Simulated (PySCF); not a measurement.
# C2H11GaN2 (SMILES CC[NH][GaH2-][NH3+]): what the fields show

```xyz
16

C    -2.4763   -0.1722    0.2713
C    -1.1724   -0.1383    1.0673
N    -0.0743   -0.8228    0.3974
Ga    1.0124    0.0182   -0.8271
N     2.5996    0.5920    0.5451
H    -2.3060    0.2701   -0.7119
H    -2.8096   -1.1997    0.1334
H    -3.2572    0.3849    0.7846
H    -0.8726    0.9078    1.2065
H    -1.3413   -0.5778    2.0616
H    -0.3234   -1.7974    0.2542
H     0.6544    1.4470   -1.2973
H     1.8283   -0.9034   -1.7570
H     2.9623   -0.2620    0.9661
H     2.1918    1.1543    1.2902
H     3.3766    1.1082    0.1392
```

Geometry: GFN2-xTB.

The calculation used B3LYP/def2-SVPD, SCF density, gas phase (PySCF 2.14.0).

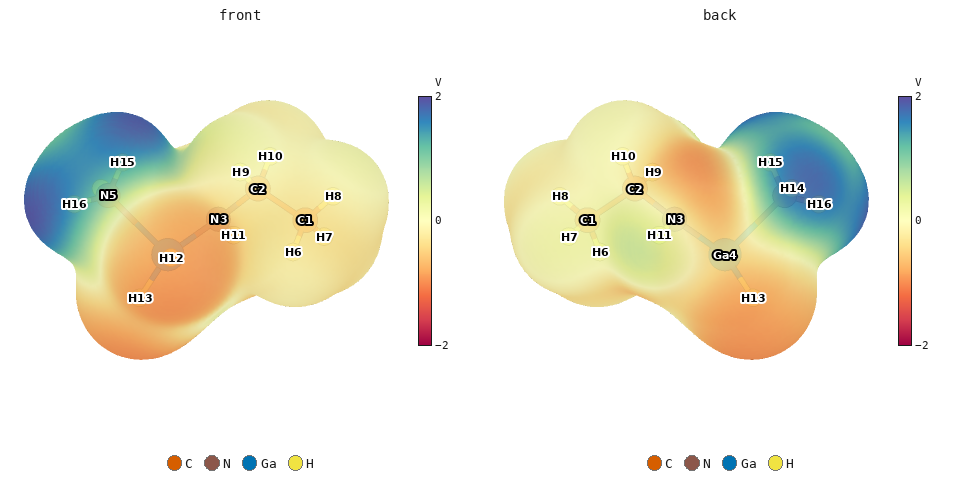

Figure 1. The molecular electrostatic potential painted on the density surface at 0.001 e/bohr³, seen from the front and from behind; red is negative and blue positive.

Q: Which sites attract a positive test charge, and which a negative one?

A: A positive charge is drawn to the negative regions and a negative charge to the positive ones. The most negative region (about −1.0 V) lies over N3, H12 and H13, the most positive (about +1.9 V) over H15 and H16.

Q: What dipole moment does the calculation give?

A: Its dipole moment is 4.00 D.

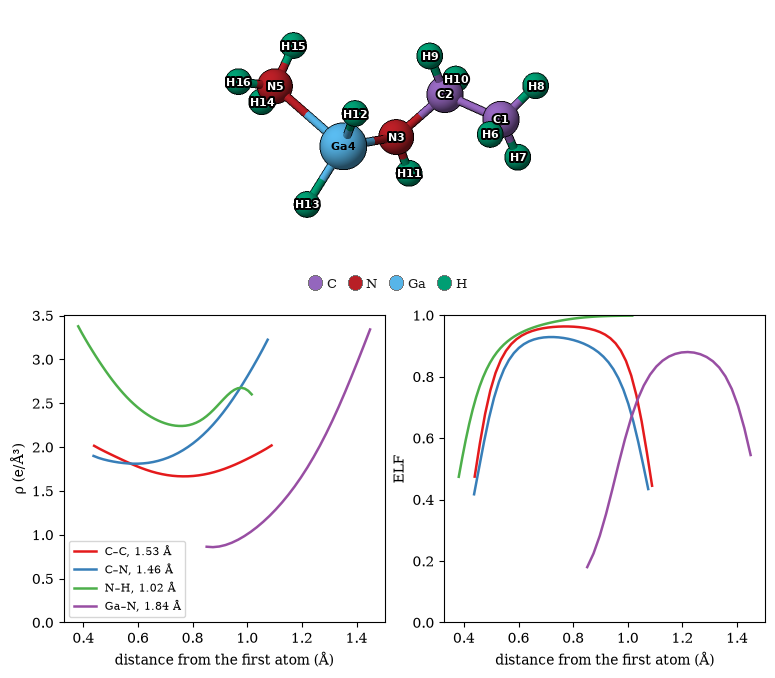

Figure 2. Electron density and ELF along straight lines between neighbouring atoms. The curves leave out the atomic cores. The structure is drawn too.

Q: What can be read from the curves?

A: C–C (1.53 Å): the density is about 1.7 e/Å³ at the midpoint; the ELF peaks at about 0.95 between the atoms, as expected for a covalent bond.
C–N (1.46 Å): ρ is about 1.9 e/Å³ halfway; the ELF peaks at about 0.95 between the atoms: a covalent bond.
N–H (1.02 Å): ρ is about 2.8 e/Å³ halfway; the ELF climbs to about 1 towards the hydrogen, as it does in any bond to H; a covalent bond by its length.
Ga–N (1.84 Å): ρ at the midpoint is about 0.88 e/Å³; the ELF peaks at about 0.90 in the valence shell of N, 0.6 Å from its nucleus, and is about 0.35 at the midpoint.

The TDDFT B3LYP/def2-SVPD run behind this (16 atoms in its input) needed 61 s (wall time) on one thread of Arm Neoverse N1, with a peak memory of 0.78 GiB. The host was shared with other jobs, which can slow a run.
